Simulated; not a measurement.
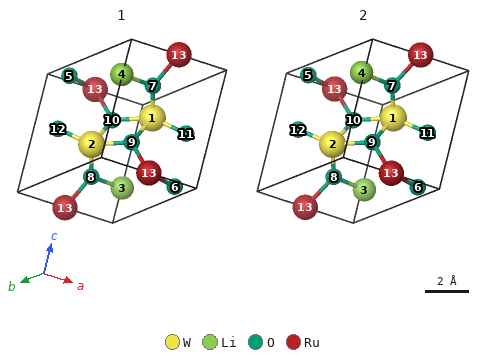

Two geometries of solid Li$_{2}$RuW$_{2}$O$_{8}$ (a generated structure, set up in P-1), drawn at one scale. One is the start of a relaxation, the other its converged end. A ball-and-stick model of the reduced cell, seen from a free direction. Lengths and directions refer to the drawn axes.

These are results of DFT, PAW plane waves, r2SCAN, not measurements. Set-up: plane-wave cutoff 500 eV; k-point mesh 4 × 4 × 4; occupations fermi dirac; smearing width 0.1 eV; mesh shifted by (0, 0.5, 0); no spin polarisation; cell and atoms relaxed; at most 60 steps.

Which of the two is the end point?

Structure 1 is the relaxed one. The start is a swapped structure. The largest moves relative to the cell, 0.14 Å, are those of Li3 and Li4. Li4 goes roughly along [2 1 0]. Largest moves by element: Li 0.14 Å, O 0.10 Å, W 0.06 Å. Ru stays in place. The drawn cell changes as follows: a 4.934 → 4.905 Å (−0.6 %), b 5.632 → 5.536 Å (−1.7 %), c 5.872 → 5.880 Å (+0.1 %), α 109.1° → 109.7°, β 91.5° → 90.6°, γ 115.4° → 113.9°; the volume changes by −0.9 %. Among the contacts that change: Li3–O9 2.244 → 2.443 Å, Li3–O11 2.154 → 2.058 Å, W1–O12 2.305 → 2.230 Å, W1–W2 3.254 → 3.200 Å. Bond angles that change, for instance: O8–Li3–O11 85.4° → 90.9°, O5–Li3–O11 151.6° → 146.1°, W2–O8–Ru13 137.8° → 143.0°. The space group stays P-1 (No. 2). The energy falls by 9.6 meV per atom in 8 accepted moves (10 points after the start). The largest force component goes from 0.52 to 0.0031 eV/Å. Pressure: −2.47 GPa at the start and 0.00 GPa at the end. The line search rejected the trial step at point 6 of the run. The SCF was repeated once at an unchanged geometry on a basis and grid sized afresh for the cell, which shifted the energy by 0.1 meV per atom at most. The run took 100 s on 2 threads of Intel(R) Xeon(R) 6975P-C (Granite Rapids), with other jobs on the host, peak memory 0.95 GiB.
